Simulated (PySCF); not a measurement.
# Solver options tried on CO, part 2 of 2

PySCF 2.14.0; each run moves one setting of the base script, with the edits that it forces.

## 6. Point-group symmetry on

Run 4 changes point-group symmetry: off → on.

File input.py:

```python
from pyscf import gto, scf

mol = gto.M(
    atom='C 0 0 0; O 0 0 1.179',
    basis='ano-rcc-vdzp',
    charge=0,
    spin=0,
    symmetry=True,
    verbose=4,
)
mf = scf.RHF(mol)
mf = mf.sfx2c1e()
mf.kernel()
mf.analyze()
print('orbital energies (hartree):', mf.mo_energy[..., max(0, mol.nelec[1]-3):mol.nelec[0]+3].round(4))
```

Run with:

```console
> python input.py
```

The program printed:

```text
[... 7 set-up lines left out, the same as in an earlier log ...]
[INPUT] symmetry True subgroup None
[... 6 set-up lines left out, the same as in an earlier log ...]
point group symmetry = Coov
symmetry origin: [0.         0.         1.27313549]
symmetry axis x: [1. 0. 0.]
symmetry axis y: [0. 1. 0.]
symmetry axis z: [0. 0. 1.]
num. orbitals of irrep A1 = 12
num. orbitals of irrep E1x = 6
num. orbitals of irrep E1y = 6
num. orbitals of irrep E2x = 2
num. orbitals of irrep E2y = 2
[... 6 set-up lines left out, the same as in an earlier log ...]
******** <class 'pyscf.x2c.sfx2c1e.sfX2C1eSymAdaptedRHF'> ********
method = sfX2C1eSymAdaptedRHF
[... 16 set-up lines left out, the same as in an earlier log ...]
Freeze 0 electrons in irreps []
    14 free electrons in irreps A1 E1x E1y E2x E2y
[... 2 set-up lines left out, the same as in an earlier log ...]
init E= -112.77916994917
HOMO (A1) = -0.359258538351373  LUMO (E1y) = 0.0475376751833861  gap/eV = 11.06949
cycle= 1 E= -112.763013158669  delta_E= 0.0162  |g|= 0.552  |ddm|= 2.05
HOMO (E1y) = -0.573880268489636  LUMO (E1y) = 0.0903842087586224  gap/eV = 18.07556
cycle= 2 E= -112.782420880409  delta_E= -0.0194  |g|= 0.524  |ddm|= 0.874
HOMO (A1) = -0.57006217945101  LUMO (E1y) = 0.114920931772443  gap/eV = 18.63934
cycle= 3 E= -112.834620521133  delta_E= -0.0522  |g|= 0.037  |ddm|= 0.343
HOMO (A1) = -0.558064141226763  LUMO (E1y) = 0.132237539378591  gap/eV = 18.78407
cycle= 4 E= -112.835026014229  delta_E= -0.000405  |g|= 0.00873  |ddm|= 0.0511
HOMO (A1) = -0.561135401185206  LUMO (E1y) = 0.130376569708903  gap/eV = 18.81700
cycle= 5 E= -112.835055065154  delta_E= -2.91e-05  |g|= 0.000773  |ddm|= 0.0205
HOMO (A1) = -0.56116419981586  LUMO (E1y) = 0.130171282342366  gap/eV = 18.81220
cycle= 6 E= -112.835055291723  delta_E= -2.27e-07  |g|= 0.000102  |ddm|= 0.00173
HOMO (A1) = -0.561181250084927  LUMO (E1y) = 0.13018843759702  gap/eV = 18.81313
cycle= 7 E= -112.835055296388  delta_E= -4.66e-09  |g|= 1.83e-05  |ddm|= 0.000206
HOMO (A1) = -0.561173669615567  LUMO (E1y) = 0.13019406338283  gap/eV = 18.81307
cycle= 8 E= -112.83505529655  delta_E= -1.62e-10  |g|= 3.41e-06  |ddm|= 4.27e-05
HOMO (A1) = -0.561174130303941  LUMO (E1y) = 0.130193256263922  gap/eV = 18.81306
Extra cycle  E= -112.835055296553  delta_E= -2.9e-12  |g|= 1.42e-06  |ddm|= 3.3e-06
converged SCF energy = -112.835055296553
**** SCF Summaries ****
Total Energy =                        -112.835055296552724
Nuclear Repulsion Energy =              21.544110368244276
One-electron Energy =                 -196.418923351152330
Two-electron Energy =                   62.039757686355330
Two-electron Coulomb Energy =           75.316947673086219
DFT Exchange-Correlation Energy =      -13.277189986730889
HOMO-LUMO gap [eV] =                    18.813064837536668
Wave-function symmetry id = 0
occupancy for each irrep:     A1  E1x  E1y  E2x  E2y
                               5    1    1    0    0
**** MO energy ****
MO #1 (A1 #1), energy= -20.6771181988371 occ= 2
MO #2 (A1 #2), energy= -11.3940464152469 occ= 2
MO #3 (A1 #3), energy= -1.49254982127124 occ= 2
MO #4 (A1 #4), energy= -0.803956882248541 occ= 2
MO #5 (E1x #1), energy= -0.620430841708476 occ= 2
MO #6 (E1y #1), energy= -0.620430841708476 occ= 2
MO #7 (A1 #5), energy= -0.561174130303941 occ= 2
MO #8 (E1x #2), energy= 0.130193256263922 occ= 0
MO #9 (E1y #2), energy= 0.130193256263922 occ= 0
MO #10 (A1 #6), energy= 0.312833004608269 occ= 0
MO #11 (A1 #7), energy= 0.512048367079715 occ= 0
MO #12 (E1x #3), energy= 0.5420172804553 occ= 0
MO #13 (E1y #3), energy= 0.5420172804553 occ= 0
MO #14 (A1 #8), energy= 0.617323966367242 occ= 0
MO #15 (E1x #4), energy= 0.860063034939638 occ= 0
MO #16 (E1y #4), energy= 0.860063034939638 occ= 0
MO #17 (A1 #9), energy= 0.919143165430455 occ= 0
MO #18 (E2x #1), energy= 1.12101004585443 occ= 0
MO #19 (E2y #1), energy= 1.12101004585443 occ= 0
MO #20 (E1x #5), energy= 1.42485656402631 occ= 0
MO #21 (E1y #5), energy= 1.42485656402631 occ= 0
MO #22 (A1 #10), energy= 1.91984592054242 occ= 0
MO #23 (E2x #2), energy= 2.28930930033111 occ= 0
MO #24 (E2y #2), energy= 2.28930930033111 occ= 0
MO #25 (A1 #11), energy= 2.32337927999771 occ= 0
MO #26 (E1x #6), energy= 3.1119137907479 occ= 0
MO #27 (E1y #6), energy= 3.1119137907479 occ= 0
MO #28 (A1 #12), energy= 3.2816396108508 occ= 0
 ** Mulliken pop on meta-lowdin orthogonal AOs  **
 ** Mulliken pop  **
pop of  0 C 1s            1.99999
pop of  0 C 2s            1.61617
pop of  0 C 3s            0.02490
pop of  0 C 2px           0.47778
pop of  0 C 2py           0.47778
pop of  0 C 2pz           1.08492
pop of  0 C 3px           0.00246
pop of  0 C 3py           0.00246
pop of  0 C 3pz           0.01423
pop of  0 C 3dxy          0.00000
pop of  0 C 3dyz          0.00843
pop of  0 C 3dz^2         0.01077
pop of  0 C 3dxz          0.00843
pop of  0 C 3dx2-y2       0.00000
pop of  1 O 1s            2.00000
pop of  1 O 2s            1.66773
pop of  1 O 3s            0.00983
pop of  1 O 2px           1.50640
pop of  1 O 2py           1.50640
pop of  1 O 2pz           1.55271
pop of  1 O 3px           0.00028
pop of  1 O 3py           0.00028
pop of  1 O 3pz           0.00556
pop of  1 O 3dxy          0.00000
pop of  1 O 3dyz          0.00464
pop of  1 O 3dz^2         0.01320
pop of  1 O 3dxz          0.00464
pop of  1 O 3dx2-y2       0.00000
 ** Mulliken atomic charges  **
charge of    0C =      0.27167
charge of    1O =     -0.27167
Dipole moment(X, Y, Z, Debye): -0.00000, -0.00000, -0.56660
orbital energies (hartree): [-0.6204 -0.6204 -0.5612  0.1302  0.1302  0.3128]
```

Run time: 1.6 s. Hardware: 1 thread, shared host.

This run: E(SCF) = -112.835055 Eh (no change), 8 cycles, μ = 0.57 D.

## 7. Side by side

What follows sums up all 2 parts.

| run | E(SCF) (hartree) | from base (eV) | cycles | gap (eV) | SCF dipole (D) |
| --- | --- | --- | --- | --- | --- |
| base | -112.835055 | 0 | 8 | 18.81 | 0.57 |
| level shift 0.3 hartree | -112.835055 | 0.0000 | 10 | 18.81 | 0.57 |
| smearing width 0.005 hartree | -112.835055 | 0.0000 | 8 | n/a | 0.57 |
| smearing width 0.01 hartree | -112.835055 | 0.0000 | 8 | n/a | 0.57 |
| point-group symmetry on | -112.835055 | 0.0000 | 8 | 18.81 | 0.57 |

Wall time on 1 thread, shared host, start-up included: base 1.6 s; level shift 0.3 hartree 1.5 s; smearing width 0.005 hartree 1.5 s; smearing width 0.01 hartree 1.4 s; point-group symmetry on 1.6 s.

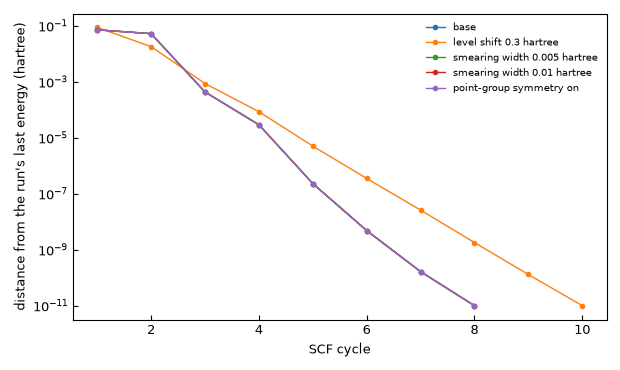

How each run approaches its own final energy.

What this shows: The SCF energy stays the same, to the digits that matter, with level shift 0.3 hartree or smearing width 0.005 hartree or smearing width 0.01 hartree or point-group symmetry on. With level shift 0.3 hartree, smearing width 0.005 hartree, smearing width 0.01 hartree, point-group symmetry on the path hardly changes: 8 to 10 cycles against 8.
